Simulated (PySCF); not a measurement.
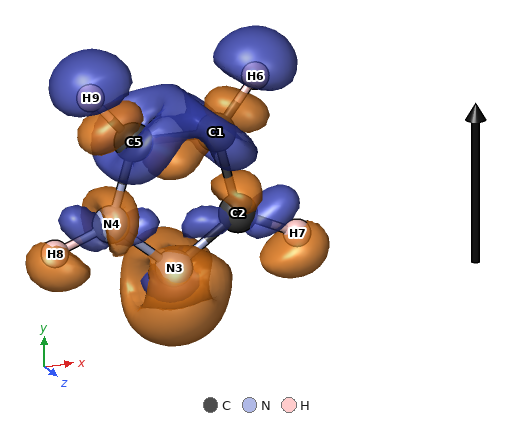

*C3H4N2, SMILES `c1cn[nH]c1`. Change of the electron density in a uniform field of 0.10 V/Å along +y (arrow), surfaces at ±0.001 e/Å³ (orange: gain, blue: loss).*

Level of theory: CAM-B3LYP/def2-SVP (PySCF), at a geometry from GFN2-xTB. No frequency check shows the geometry to be a minimum. A basis without diffuse functions makes polarisabilities too small.

The field was applied in both directions; the picture shows the one opposite to the script's first.

What dipole is induced, and what polarisability does it imply?

Answer. The induced dipole is 0.22 D (along the field); α along this axis, from the fields in both directions, is 44 bohr³ (6.5 Å³).

Timing: the PySCF run behind this (9 atoms in its input) took 20 s on one thread of Arm Neoverse V1. The host was shared with other jobs, which can slow a run.
